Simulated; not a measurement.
# 1T-SnF2 monolayer in a perpendicular field, part 3 of 3

Aim: how the 1T-SnF2 monolayer screens a field along its normal, and what the field does to its bands. A positive field points along +c.

Plane-wave DFT, RPBE-D3(BJ), built-in PAW (the session's first sound run).

So far, gap on the k-mesh (eV): step 2 (relaxation) 2.41; step 5 (single point, field -0.03 V/Å) 2.41; step 6 (atoms held, field 0.15 V/Å) 2.41; step 7 (single point, field 0.25 V/Å) 2.40; step 8 (atoms held, field -0.25 V/Å) 2.40.

### 10. With spin-orbit coupling, k-mesh 12×12×1

This step: plane-wave DFT, PBE, fully relativistic PAW with spin-orbit coupling.

Heavy atoms split their bands by spin-orbit coupling, so this run uses fully relativistic files and two-component states.

input.yaml reads:

```yaml
crystal:
  lattice:
    - [3.7577731082, 0.0, 0.0]
    - [-1.8788865541, 3.2543269734, 0.0]
    - [0.0, 0.0, 20.1818482313]
  atoms:
    - { symbol: F, position: [0.6666666667, 0.3333333333, 0.445945282] }
    - { symbol: Sn, position: [0.0, 0.0, 0.5] }
    - { symbol: F, position: [0.3333333333, 0.6666666667, 0.554054718] }
kpoints:
  mp_grid: { grid: [12, 12, 1] }
  band_path: { path: [[0, 0, 0], [0.12, 0, 0]], npoints: 24 }
hamiltonian:
  xc: pbe
  pseudopotentials: { kind: paw_fr }
magnetization:
  noncollinear: true
  spin_orbit: true
scf:
  occupations: { method: fermi_dirac, width: 0.05 }
  convergence: { dr2_threshold: 1.0e-09 }
efield:
  axis: 3
  dipole_correction: true
  ramp_position: 0.97
  ramp_width: 0.06
  amplitude: 0
output:
  write_potential: true
  write_density: true
  volumetric_format: npy
```

On the command line:

```console
$ dft run input.yaml --threads 2 --pin off --max-ram 3072MiB --backend cpu --events-out ev --progress --plain --runs-dir out
```

Numbers of over 12 decimals in the logs are rounded to 6 here.

The program printed:

```text
[...]
non-collinear run that drives no moment, with spin-orbit: no starting moment large enough to seed its density (crystal.atoms[].spin), no starting occupations that ask for one, no magnetisation constraint and no magnetic field, so the semilocal B_xc is pinned to zero
Crystal: 3 atoms, lattice volume = 246.804 Å³
Basis set: ecut = 420 eV, 4855 PW (Γ)
Bands: 36, of which v1, the nominal top of the filled ones, is band 28 counted from 1 (27 counted from 0)
Symmetry: 6 space group operations + 6 with time reversal
k-points: 19 of 144 (time reversal used)
Projection manifold: j_resolved (fully-relativistic pseudo-atomic orbitals)
[...]
SCF iter   1: F=—  HF=-7645.656779 eV  |F-HF|=—  |Δ(HF+E_count)|=         —  Δρ=5.02e-2  dr2=6.42e0  dr2_m=0.00e0 (ungated)  ethr=3.10e-3  |M|=0.00e0 ∫|m|=0.00e0 μB  |m|>n=0.0e0 m-floor=0.0e0 τ_xc=0.0e0  β_m=0.30  p=0.000 e·Å  D=7.87e-14 V/Å  ΔV_dip=-0.00 eV  dr2_dipole=9.86e-11  V_vac-E_F(+/−)=5.82/5.82 eV  ⟨swp⟩=12.4  Hψ=4289  notcnv=0  defer=1
[...]
SCF iter  10: F=-7643.718680 eV  HF=-7643.718680 eV  |F-HF|=2.44e-10  |Δ(HF+E_count)|=   1.14e-9  Δρ=3.95e-7  dr2=3.02e-10  dr2_m=0.00e0 (ungated)  ethr=3.57e-12  |M|=0.00e0 ∫|m|=0.00e0 μB  |m|>n=0.0e0 m-floor=0.0e0 τ_xc=0.0e0  p=0.000 e·Å  D=8.98e-7 V/Å  ΔV_dip=-0.00 eV  dr2_dipole=6.06e-12  V_vac-E_F(+/−)=5.12/5.12 eV  ⟨swp⟩=2.6  Hψ=1327  notcnv=0
SCF 1 converged in 10 iterations: F = -7643.718680 eV  dr2 = 3.02e-10
[...]
SCF converged after 10 iterations
Magnetization: |M| = 0.0000 μB,  M = (+0.0000, +0.0000, +0.0000) μB
Absolute magnetization: 0.0000 μB (∫|m|)
  site 0: m = (+0.0000, +0.0000, +0.0000) μB, |m| = 0.0000 μB  (R = 1.00 Å)
  site 1: m = (+0.0000, +0.0000, +0.0000) μB, |m| = 0.0000 μB  (R = 1.00 Å)
  site 2: m = (+0.0000, +0.0000, +0.0000) μB, |m| = 0.0000 μB  (R = 1.00 Å)
Free energy (F): -7643.718680 eV
[...]
Internal energy: -7643.718680 eV  (E = F + TS)
E sigma→0 (E₀):  -7643.718680 eV
Fermi energy:    -2.643974 eV
Dipole field:    D = -0.000002 V/Å  (p = -0.000003 e·Å, saw-weighted, corrected)
Work function:   Φ+ = 5.1160 eV   Φ− = 5.1160 eV
[...]
--- Band table (eV; the first three rows and the last of 19) ---
  k-point 0: bands = [... 24 lower, -7.0281, -7.0281, -5.8227, -5.8227, -1.5165, -1.5165, 2.0590, 2.0590, ... 4 higher]
  k-point 1: bands = [... 24 lower, -7.0067, -7.0067, -5.6816, -5.6816, -1.3827, -1.3827, 2.0414, 2.0414, ... 4 higher]
  k-point 2: bands = [... 24 lower, -6.9798, -6.9798, -5.3308, -5.3308, -1.0250, -1.0250, 1.5900, 1.5900, ... 4 higher]
  k-point 18: bands = [... 24 lower, -7.0196, -7.0196, -3.8435, -3.8435, 0.6818, 0.6818, 1.1668, 1.1668, ... 4 higher]
```

Elapsed: 2.3 min, on 2 threads of Arm Neoverse N1, shared host; peak memory 0.93 GiB; 2.6 min of CPU time.

Numbers from this step:

| Quantity | Value |
| --- | --- |
| gap on the k-mesh | 2.327 eV |
| dipole along the normal | -2.84e-6 e·Å |
| gap along the path | 4.029 eV |
| smallest direct gap along the path | 4.298 eV |
| ionisation energy, upper face | 6.315 eV |
| electron affinity, upper face | 3.989 eV |
| gap, the smaller of path and mesh | 2.327 eV |

The electronic bands at the labelled points (eV, zero at the Fermi level of the run, which the smearing sets inside the gap):

```
point  band 25  band 26  band 27  band 28  band 29  band 30  band 31  band 32
    Γ    -4.38    -4.38    -3.18    -3.18     1.13     1.13     4.70     4.70
  end    -4.35    -4.35    -2.90    -2.90     1.40     1.40     4.55     4.55
```

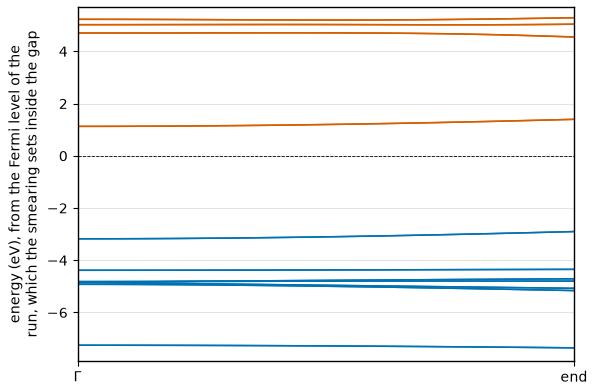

Electronic bands along the path; lines of filled and empty bands in two colours.

The gap is 2.33 eV, with the valence edge 6.32 eV and the conduction edge 3.99 eV under the upper vacuum level.

### 11. With spin-orbit coupling, k-mesh 12×12×1, field -0.2 V/Å

The same in a field along the normal.

input.yaml, as its differences from that of step 10:

```diff
@@ -26,3 +26,3 @@
   ramp_width: 0.06
-  amplitude: 0
+  amplitude: -0.2
 output:
```

The program printed:

```text
[...]
Crystal: 3 atoms, lattice volume = 246.804 Å³
Basis set: ecut = 420 eV, 4855 PW (Γ)
Bands: 36, of which v1, the nominal top of the filled ones, is band 28 counted from 1 (27 counted from 0)
Symmetry: 6 space group operations + 6 with time reversal
k-points: 19 of 144 (time reversal used)
[...]
k-point 1: bands = [... 24 lower, -7.0103, -7.0080, -5.6824, -5.6810, -1.3867, -1.3857, 1.5744, 1.5904, ... 4 higher]
  k-point 2: bands = [... 24 lower, -6.9825, -6.9794, -5.3323, -5.3306, -1.0301, -1.0273, 1.5304, 1.5861, ... 4 higher]
  k-point 18: bands = [... 24 lower, -7.0081, -6.9959, -3.8448, -3.8446, 0.6800, 0.6804, 1.1642, 1.1661, ... 4 higher]
[key lines of the parts left out:]
SCF converged after 10 iterations
Magnetization: |M| = 0.0000 μB,  M = (+0.0000, +0.0000, +0.0000) μB
Free energy (F): -7643.722477 eV
Fermi energy:    -2.646297 eV
Dipole field:    D = -0.027836 V/Å  (p = -0.037966 e·Å, saw-weighted, corrected)
```

It took 1.9 min on 2 threads; peak memory 0.93 GiB.

This step gave:

| Quantity | Value |
| --- | --- |
| gap on the k-mesh | 2.325 eV |
| dipole along the normal | -0.03797 e·Å |
| gap along the path | 4.025 eV |
| smallest direct gap along the path | 4.293 eV |
| gap, the smaller of path and mesh | 2.325 eV |

The dipole is -0.0380 e·Å, and the gap 2.325 eV.

### 12. A changed input

This step: plane-wave DFT, RPBE-D3(BJ), built-in PAW, but for the change named below.

A run with a changed input: it repeats the earlier run at 0.03 V/Å with hamiltonian.dispersion from d3bj to d4 and scf.mixing.preconditioner to local_kerker.

input.yaml, the sections that differ from step 11:

```yaml
kpoints:
  mp_grid: { grid: [18, 18, 1] }
  band_path:
    path: [[0, 0, 0], [0.5, 0, 0], [0.33333333, 0.33333333, 0], [0, 0, 0]]
    npoints: 16
hamiltonian:
  xc: rpbe
  dispersion: d4
scf:
  occupations: { method: fermi_dirac, width: 0.05 }
  convergence: { dr2_threshold: 1.0e-10 }
  mixing: { preconditioner: local_kerker }
efield:
  axis: 3
  dipole_correction: true
  ramp_position: 0.97
  ramp_width: 0.06
  amplitude: 0.03
# crystal, output: as in step 11
# magnetization: removed
```

The program printed:

```text
[...]
Crystal: 3 atoms, lattice volume = 246.804 Å³
Basis set: ecut = 420 eV, 4855 PW (Γ)
Bands: 18, of which v1, the nominal top of the filled ones, is band 14 counted from 1 (13 counted from 0)
Symmetry: 6 space group operations
k-points: 37 of 324 (time reversal used)
[...]
SCF iter   1: F=—  HF=-7657.047507 eV  |F-HF|=—  |Δ(HF+E_count)|=         —  Δρ=5.12e-2  dr2=6.65e0  ethr=3.10e-3  p=0.007 e·Å  D=5.17e-3 V/Å  ΔV_dip=-0.10 eV  dr2_dipole=5.39e-6  V_vac-E_F(+/−)=5.87/5.43 eV  ⟨swp⟩=6.7  Hψ=3594  notcnv=0
[...]
SCF iter  13: F=-7655.070558 eV  HF=-7655.070558 eV  |F-HF|=1.26e-10  |Δ(HF+E_count)|=   1.19e-9  Δρ=2.39e-7  dr2=5.28e-11  ethr=1.00e-12  p=0.006 e·Å  D=4.19e-3 V/Å  ΔV_dip=-0.08 eV  dr2_dipole=2.64e-15  V_vac-E_F(+/−)=5.13/4.67 eV  ⟨swp⟩=3.6  Hψ=2780  notcnv=0
WARN: dispersion: an atom stands within reach of a switch of its C6 between two reference coordination numbers of its element: through that C6 alone, e_disp changes by 0.025 eV or more while the distances to its neighbours run over a stretch of 0.05 Å that contains this geometry (sites counted from 0 in the run's list of atoms or, in a supercell that it derives, in that cell's: here a list of 3) — site 1 (Sn): coordination number 3.481 (about 2.99 to 3.97 with every neighbour 0.05 Å farther or nearer), switch near 3.238 between the references 3.705 (weight 0.94) and 2.770 (weight 0.06), e_disp changing by some 0.07 eV. [rest of the remark cut]
SCF 1 converged in 13 iterations: F = -7655.070558 eV  dr2 = 5.28e-11
[...]
SCF converged after 13 iterations
Stability not checked: this state was not tested for a lower state beside it, because the mixer in use, unlike msr1, does not test its closes by its own steps (another_mixer; see scf.mixing.algorithm and scf.lower_state_search)
Free energy (F): -7655.070558 eV
[...]
Internal energy: -7655.070558 eV  (E = F + TS)
E sigma→0 (E₀):  -7655.070558 eV
Fermi energy:    -2.435306 eV
Dipole field:    D = 0.004187 V/Å  (p = 0.005711 e·Å, saw-weighted, corrected)
Work function:   not extracted (applied field tilts the vacuum); planar V_es + V_field profile in the machine report
[...]
--- Band table (eV; the first three rows and the last of 37) ---
  k-point 0: bands = [... 10 lower, -7.3218, -7.3218, -6.8821, -5.6556, -1.2680, 1.9638, 2.3916, 2.6877]
  k-point 1: bands = [... 10 lower, -7.2956, -7.2702, -6.8716, -5.5910, -1.2082, 1.9862, 2.4305, 2.7012]
  k-point 2: bands = [... 10 lower, -7.2905, -7.2130, -6.8511, -5.4143, -1.0373, 2.0046, 2.5068, 2.6284]
  k-point 36: bands = [... 10 lower, -7.7482, -6.8835, -6.8761, -3.6770, 1.2551, 1.2552, 1.2762, 5.6673]
```

Run time: 50 s. Hardware: 2 threads; peak memory 0.49 GiB; 55 s of CPU time.

This step gave:

```yaml
gap_on_the_k_mesh: 2.409 eV
dipole_along_the_normal: 0.005711 e·Å
gap_along_the_path: 2.409 eV
smallest_direct_gap_along_the_path: 3.705 eV
gap_the_smaller_of_path_and_mesh: 2.409 eV
```

Electronic bands along the path, in eV, zero at the Fermi level of the run, which the smearing sets inside the gap:

```
point  band 11  band 12  band 13  band 14  band 15  band 16  band 17  band 18
    Γ    -4.89    -4.89    -4.45    -3.22     1.17     4.40     4.83     5.12
    M    -4.81    -4.65    -4.43    -1.51     2.19     3.75     5.71     6.94
    K    -5.31    -4.45    -4.44    -1.24     3.69     3.69     3.71     8.10
    Γ    -4.89    -4.89    -4.45    -3.22     1.17     4.40     4.83     5.12
```

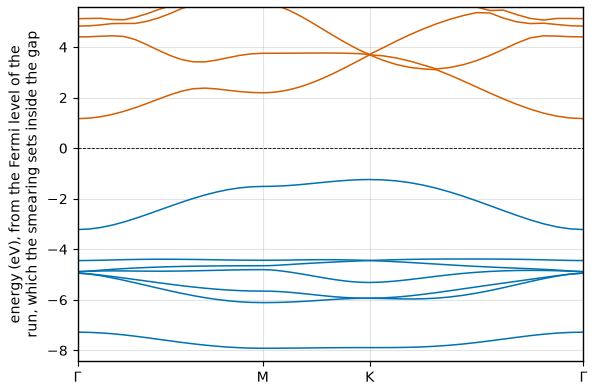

Electronic bands along the path; lines of filled and empty bands in two colours.

```
                               quantity  this run  earlier run  difference
          dipole along the normal (e·Å)  0.005711     0.005710      7.5e-7
                gap along the path (eV)     2.409        2.409           0
smallest direct gap along the path (eV)     3.705        3.705      3.0e-6
                 gap on the k-mesh (eV)     2.409        2.409     -2.8e-7
```

Nothing in the table moves by 0.01 in its unit (for the dipole 0.5 % and 5e-5 e·Å). The run took 13 SCF cycles against 11.

On this path the gap is indirect, 2.41 eV, with the valence top at K and the conduction bottom at Γ. The least direct gap is 3.70 eV.

### 13. Varying the input

This step: plane-wave DFT, RPBE-D3(BJ), built-in PAW.

Another changed input: it repeats the earlier run at 0.03 V/Å with efield.dipole_correction from true to false.

input.yaml, as its differences from that of step 12:

```diff
@@ -16,3 +16,3 @@
   xc: rpbe
-  dispersion: d4
+  dispersion: d3bj
 scf:
@@ -20,6 +20,5 @@
   convergence: { dr2_threshold: 1.0e-10 }
-  mixing: { preconditioner: local_kerker }
 efield:
   axis: 3
-  dipole_correction: true
+  dipole_correction: false
   ramp_position: 0.97
```

The program printed:

```text
[...]
Crystal: 3 atoms, lattice volume = 246.804 Å³
Basis set: ecut = 420 eV, 4855 PW (Γ)
Bands: 18, of which v1, the nominal top of the filled ones, is band 14 counted from 1 (13 counted from 0)
Symmetry: 6 space group operations
k-points: 37 of 324 (time reversal used)
[...]
SCF iter   1: F=—  HF=-7655.592672 eV  |F-HF|=—  |Δ(HF+E_count)|=         —  Δρ=3.78e-3  dr2=3.56e-2  ethr=1.77e-3  p=0.000 e·Å  V_vac-E_F(+/−)=5.21/4.66 eV  ⟨swp⟩=6.5  Hψ=3681  notcnv=0
[...]
SCF iter  10: F=-7655.586297 eV  HF=-7655.586297 eV  |F-HF|=2.00e-11  |Δ(HF+E_count)|=   2.19e-9  Δρ=5.51e-8  dr2=4.80e-12  ethr=1.00e-12  p=0.007 e·Å  V_vac-E_F(+/−)=5.17/4.63 eV  ⟨swp⟩=4.9  Hψ=2160  notcnv=0
SCF 1 converged in 10 iterations: F = -7655.586297 eV  dr2 = 4.80e-12
[...]
SCF converged after 10 iterations
Free energy (F): -7655.586297 eV
[...]
Internal energy: -7655.586297 eV  (E = F + TS)
E sigma→0 (E₀):  -7655.586297 eV
Fermi energy:    -2.435326 eV
Dipole field:    D = 0.004866 V/Å  (p = 0.006637 e·Å, saw-weighted)
Work function:   not extracted (applied field tilts the vacuum); planar V_es + V_field profile in the machine report
[...]
--- Band table (eV; the first three rows and the last of 37) ---
  k-point 0: bands = [... 10 lower, -7.3216, -7.3216, -6.8821, -5.6556, -1.2681, 1.9571, 2.3958, 2.6830]
  k-point 1: bands = [... 10 lower, -7.2955, -7.2701, -6.8716, -5.5910, -1.2083, 1.9800, 2.4335, 2.6980]
  k-point 2: bands = [... 10 lower, -7.2905, -7.2130, -6.8511, -5.4143, -1.0373, 2.0011, 2.4983, 2.6379]
  k-point 36: bands = [... 10 lower, -7.7482, -6.8841, -6.8755, -3.6770, 1.2551, 1.2551, 1.2762, 5.6619]
```

Wall time 40 s (2 threads); peak memory 0.5 GiB; 49 s of CPU time.

```
                               quantity  this run  earlier run  difference
          dipole along the normal (e·Å)  0.006637     0.005710      9.3e-4
                gap along the path (eV)     2.409        2.409     -2.0e-5
smallest direct gap along the path (eV)     3.705        3.705     -1.0e-6
                 gap on the k-mesh (eV)     2.409        2.409     -2.0e-5
```

With the dipole correction off, the periodic images add a field of their own to the typed one.

What moves beyond 0.01 in its unit (for the dipole 0.5 % and 5e-5 e·Å): dipole along the normal (+0.000927 e·Å).

These numbers are not those of the isolated slab.

### 14. Outcome

```json
{
 "gap without field": "2.41 eV",
 "ionisation energy, upper face": "6.15 eV",
 "electron affinity, upper face": "3.74 eV",
 "equivalent conductor thickness, atoms held": "2.82 Å"
}
```

What this shows: The induced dipole equals that of a perfect conductor 2.82 Å thick, while the outer atoms lie 2.18 Å apart; an out-of-plane ε follows only once a thickness t is chosen, by 1 − 1/ε = 2.82 Å / t. The gap stays within 0.01 eV of 2.41 eV over the fields run, up to 0.25 V/Å in size. Semilocal functionals give gaps that are too small, and excitons are not included. The field series itself is without spin-orbit coupling. RPBE with D3(BJ) overbinds, and the relaxed cell is some per cent too small. With this functional, D3(BJ) tends to leave the relaxed cell short of measured lattice constants, by some per cent.

[Logs are printed without paths, hosts, clocks, repeated set-up lines and the standing remarks that a program may print on its own settings, such as how far it seeks lower states.]

[Hosts, paths, dates, database ids (printed as entryN), source tags and the programs' standing remarks are cut or masked in the printed files.]

[Maps of the electrostatic potential energy from the program leave out the sawtooth potential of an applied field or a dipole correction, so their vacuum need not be flat; planar profiles and work functions include it.]
